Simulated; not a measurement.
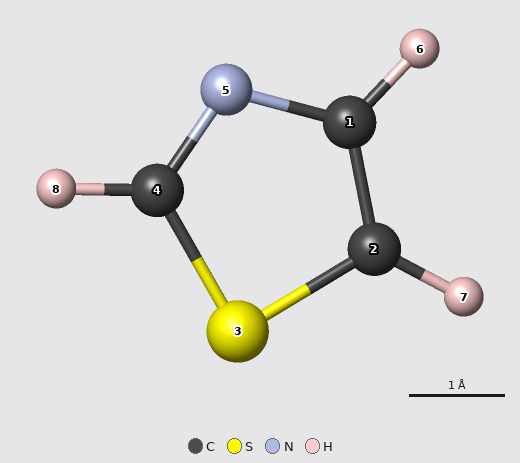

**Figure 1.** The structure (ball-and-stick view, seen at a tilt; atoms are numbered from 1 in the order of the input). Bond lengths as drawn: C–C 1.36 Å, C–H 1.08 Å, C–N 1.30 to 1.36 Å and C–S 1.70 to 1.72 Å.

## Single-point calculation, with input and output: C3H3NS

C3H3NS, SMILES c1cscn1, computed with SPW92/def2-mTZVP, RKS.

The geometry comes from this level: PBE0-D4/def2-TZVP.

The input:
```yaml
crystal:
  periodic: [false, false, false]
  atoms:
    - {symbol: C, position_ang: [-0.315900, 0.794600, 0.466600]}
    - {symbol: C, position_ang: [0.996500, 0.480400, 0.288700]}
    - {symbol: S, position_ang: [1.117900, -0.982000, -0.578300]}
    - {symbol: C, position_ang: [-0.594400, -1.067400, -0.640100]}
    - {symbol: N, position_ang: [-1.212700, -0.085900, -0.061700]}
    - {symbol: H, position_ang: [-0.675700, 1.673200, 0.985500]}
    - {symbol: H, position_ang: [1.870300, 1.021500, 0.615600]}
    - {symbol: H, position_ang: [-1.093800, -1.891400, -1.132100]}
basis:
  gaussian:
    orbitals: def2-mTZVP
magnetization:
  spin_polarized: false
  initial_magnetization: 0
hamiltonian:
  xc: {name: SPW92}
```

Machine: 1 thread of Arm Neoverse V2, 24 GiB of memory available, shared host.

Launch command:
```bash
dft run in.yaml --threads 1 --pin off --max-ram 2610MiB --events-out events.jsonl --progress --plain --runs-dir runs
```

Output:
```
Functional definition: SPW92
  name "SPW92"
  exchange = slater_x
  correlation = pw_c
1048 factors; their error is unknown
mean field evaluation 1: about -15389.8209 eV, gradient 8.7e1 eV
mean field evaluation 2: about -15262.5082 eV, gradient 2.2e2 eV
mean field evaluation 4: about -15404.6493 eV, gradient 4.1e1 eV
mean field evaluation 8: about -15408.2085 eV, gradient 3.7e-1 eV
mean field evaluation 16: about -15408.1692 eV, gradient 1.1e-4 eV
mean field -15408.16919111 eV, -566.2397737410 hartree, gradient 3.3e-5 eV, S^2 0.000000; 0 other end points of the search recorded, 0 dependent functions left out
reference -15408.16922233 eV, -566.2397748885 hartree; 22, 22 occupied and 85, 85 virtual orbitals, 1048 factors
Total energy: -15408.16922233 eV, -566.2397748885 hartree
```

Key numbers:

| quantity | value |
| --- | --- |
| outcome | converged |
| total energy | −566.239775 hartree |
| basis functions | 107 |
| SCF solution under orbital rotations | stable |
| wall time | 1.2 s |
| peak memory | 0.12 GiB |
